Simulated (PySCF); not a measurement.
## C$_{3}$H$_{7}$BrSi: one change and its effect

System: C$_{3}$H$_{7}$BrSi, SMILES Br[SiH]1CCC1.
Method of the first run: TDDFT HF/def2-SVPD, vertical, gas phase, core orbitals frozen in the response (PySCF 2.14.0).

The geometry comes from this level: PBE0-D3(BJ)/def2-SVP. Text and figures count atoms from 1; the logs count them from 0 in places.

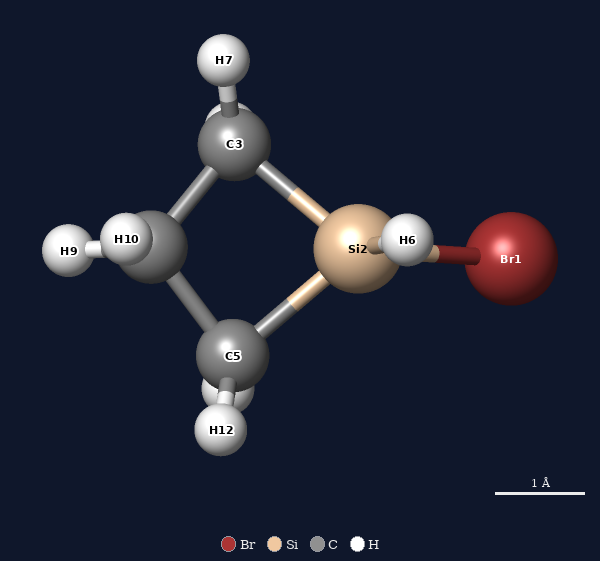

**Figure 1.** The structure (ball-and-stick view, seen on its broad side; atoms are numbered from 1 in the order of the input). Bond lengths as drawn: Br–Si 2.23 Å, C–C 1.55 to 1.56 Å, C–H 1.10 Å, C–Si 1.88 Å and H–Si 1.49 Å.

## Input file, the first run
```
{"job": {"kind": "uv", "xc": "HF", "basis": "def2-SVPD", "ip": true}, "charge": 0, "multiplicity": 1}
Br     2.680736     0.538999    -1.007490
Si     0.774625     0.206842     0.104656
C     -0.780491     1.092782    -0.480716
C     -1.502363    -0.266235    -0.259297
C     -0.312060    -1.263958    -0.348329
H      1.090019     0.342257     1.556623
H     -1.184086     1.967863     0.046379
H     -0.701150     1.331062    -1.553444
H     -2.316688    -0.468470    -0.973822
H     -1.947239    -0.298432     0.748396
H     -0.132006    -1.582937    -1.386869
H     -0.361377    -2.155731     0.291472
```

The first line tells a small driver script what to run in PySCF; the rest is the geometry in Å.

Command:
```bash
OMP_NUM_THREADS=1 python <driver script> task.json out
```

Hardware: 1 CPU thread, shared host.

## Output (the first run)
```
final grid: 96232 points
cycle   1  E = -2978.5205114155  dE = -3.063e-01  |g| = 3.758e-01  |ddm| = 4.274e+00
cycle   2  E = -2978.5731664689  dE = -5.266e-02  |g| = 1.412e-01  |ddm| = 1.043e+00
cycle   3  E = -2978.5792479537  dE = -6.081e-03  |g| = 5.519e-02  |ddm| = 3.626e-01
cycle   4  E = -2978.5802497573  dE = -1.002e-03  |g| = 8.344e-03  |ddm| = 1.369e-01
cycle   5  E = -2978.5802763678  dE = -2.661e-05  |g| = 2.172e-03  |ddm| = 2.330e-02
cycle   6  E = -2978.5802797095  dE = -3.342e-06  |g| = 7.057e-04  |ddm| = 9.434e-03
cycle   7  E = -2978.5802800786  dE = -3.691e-07  |g| = 2.202e-04  |ddm| = 2.050e-03
cycle   8  E = -2978.5802801247  dE = -4.606e-08  |g| = 5.389e-05  |ddm| = 8.361e-04
cycle   9  E = -2978.5802801266  dE = -1.935e-09  |g| = 1.727e-05  |ddm| = 1.752e-04
cycle  10  E = -2978.5802801268  dE = -2.015e-10  |g| = 4.485e-06  |ddm| = 6.548e-05
converged SCF energy = -2978.5802801268

Static polarisability (au): isotropic 77.171, principal 67.894 69.743 93.875

Singlet excitations
state   eV       nm        f      main configurations
  1   7.9286    156.4   0.05592   H->L 0.26, H->L+1 0.22, H->L+7 0.12
  2   7.9815    155.3   0.03728   H-1->L 0.31, H-1->L+1 0.18, H-1->L+7 0.14
  3   8.3673    148.2   0.01250   H->L+2 0.45, H->L+5 0.16, H->L+8 0.15
  4   8.7062    142.4   0.02517   H->L+1 0.35, H->L 0.29
  5   8.8646    139.9   0.20096   H-1->L+2 0.18, H->L+3 0.13, H->L+4 0.10
  6   8.8957    139.4   0.06836   H-1->L 0.34, H-1->L+1 0.26, H-1->L+4 0.10
  7   8.9023    139.3   0.03601   H-1->L+2 0.24, H->L+3 0.15, H-2->L+1 0.09
  8   9.1357    135.7   0.00260   H-1->L+3 0.32, H-3->L+7 0.15, H-3->L+1 0.09
  9   9.2267    134.4   0.11563   H->L+4 0.17, H-2->L 0.13, H->L+3 0.13
 10   9.2973    133.4   0.00677   H-1->L+4 0.21, H-1->L+10 0.21, H-1->L+1 0.14

Triplet excitations (Tamm-Dancoff, eV): 7.2541 7.3362 7.7165 7.8380
Vertical ionisation energy (delta-SCF) = 9.7937 eV
```

The input of the second run differs as follows (lines with − go, lines with + come):
```diff
-"xc": "HF"
+"xc": "LDA"
```

What does this change do to the results?

The total energies belong to different methods, so their difference says nothing on which is more stable or more accurate. The HOMO goes from −10.78 to −6.76 eV. The LUMO goes from 2.29 to −1.02 eV. The lowest excitation goes from 7.93 to 5.92 eV. The strongest computed line goes from 8.86 to 6.93 eV (the strongest in each run, whichever transition that is). The method changes from HF to LDA. Exact exchange removes part of the self-interaction error of semilocal functionals, which pushes filled and empty levels apart. The SCF takes 12 iterations against 10.

## Output (the second run)
```
coarse grid: 46592 points
cycle   1  E = -2975.8270992731  dE = -7.587e-01  |g| = 6.006e-01  |ddm| = 4.875e+00
cycle   2  E = -2975.5812339489  dE =  2.459e-01  |g| = 1.084e+00  |ddm| = 1.992e+00
cycle   3  E = -2975.9148471927  dE = -3.336e-01  |g| = 1.244e-01  |ddm| = 1.459e+00
cycle   4  E = -2975.9195688869  dE = -4.722e-03  |g| = 4.950e-02  |ddm| = 3.195e-01
cycle   5  E = -2975.9201989203  dE = -6.300e-04  |g| = 1.289e-02  |ddm| = 9.141e-02
cycle   6  E = -2975.9202323246  dE = -3.340e-05  |g| = 3.810e-03  |ddm| = 2.779e-02
cycle   7  E = -2975.9202367930  dE = -4.468e-06  |g| = 5.030e-04  |ddm| = 8.034e-03
final grid: 96232 points
cycle   8  E = -2975.9201924957  dE =  3.915e-08  |g| = 8.061e-04  |ddm| = 9.493e-03
cycle   9  E = -2975.9201920729  dE =  4.228e-07  |g| = 1.412e-03  |ddm| = 3.911e-03
cycle  10  E = -2975.9201927055  dE = -6.326e-07  |g| = 7.849e-05  |ddm| = 2.429e-03
cycle  11  E = -2975.9201927067  dE = -1.190e-09  |g| = 2.060e-05  |ddm| = 1.227e-04
cycle  12  E = -2975.9201927068  dE = -1.423e-10  |g| = 4.914e-06  |ddm| = 3.466e-05
converged SCF energy = -2975.9201927068

Static polarisability (au): isotropic 86.598, principal 74.924 77.027 107.844

Singlet excitations
state   eV       nm        f      main configurations
  1   5.9214    209.4   0.02703   H->L 0.97
  2   6.0593    204.6   0.00591   H-1->L 0.96
  3   6.3641    194.8   0.00392   H->L+1 0.96
  4   6.6352    186.9   0.00557   H->L+2 0.55, H-1->L+1 0.40
  5   6.7268    184.3   0.01914   H->L+2 0.39, H-1->L+1 0.30, H-2->L 0.21
  6   6.8526    180.9   0.04342   H-1->L+2 0.98
  7   6.9277    179.0   0.06083   H-2->L 0.69, H-1->L+1 0.10
  8   7.0275    176.4   0.03395   H->L+3 0.80, H-1->L+1 0.09
  9   7.0863    175.0   0.00294   H-1->L+3 0.59, H-3->L 0.36
 10   7.1439    173.6   0.01479   H-3->L 0.61, H-1->L+3 0.37

Triplet excitations (Tamm-Dancoff, eV): 5.6165 5.7935 6.1802 6.2802
Vertical ionisation energy (delta-SCF) = 9.4838 eV
```

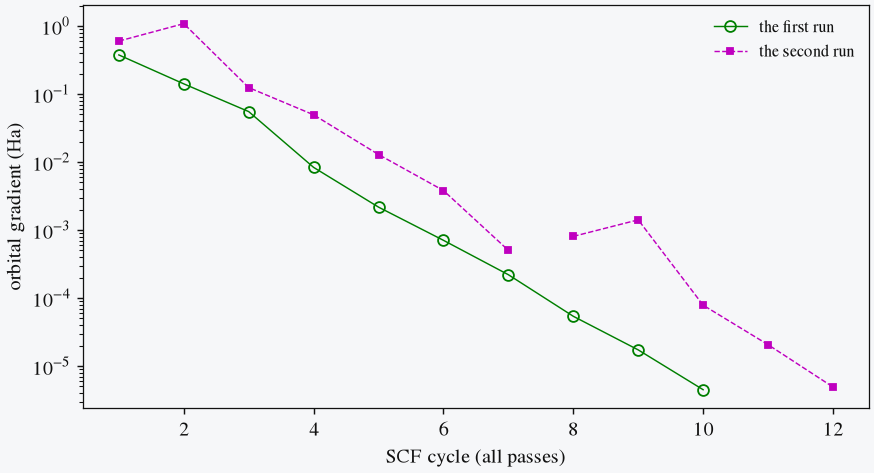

**Figure 2.** Convergence of the two runs: orbital gradient against the SCF cycle. A break in a curve parts two SCF passes (coarse and final grid). The first run takes 10 cycles in all, and the second run takes 12.

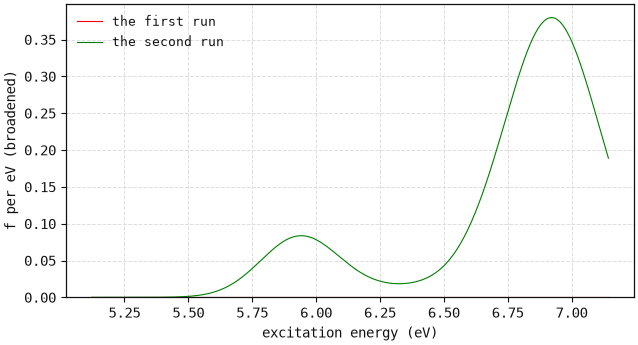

**Figure 3.** Absorption of the two runs from their computed states, each broadened by a Gaussian of 0.35 eV full width; the range ends where the shorter list of states ends.

## The two runs side by side

```tsv
quantity	the first run	the second run
outcome	converged	converged
total energy (hartree)	−2978.580280	−2975.920193
HOMO (eV)	−10.78	−6.76
LUMO (eV)	2.29	−1.02
dipole moment (D)	2.07	2.07
lowest excitation (eV)	7.93	5.92
SCF iterations	10	12
strongest computed line (eV)	8.86	6.93
basis functions	181	181
wall time (shared host)	44 s	72 s
```

For both runs: Spin–orbit coupling is left out, which matters for the heavy atoms.

Hardware for the timed runs behind this: one thread of Arm Neoverse V2. The machines were shared with other jobs.
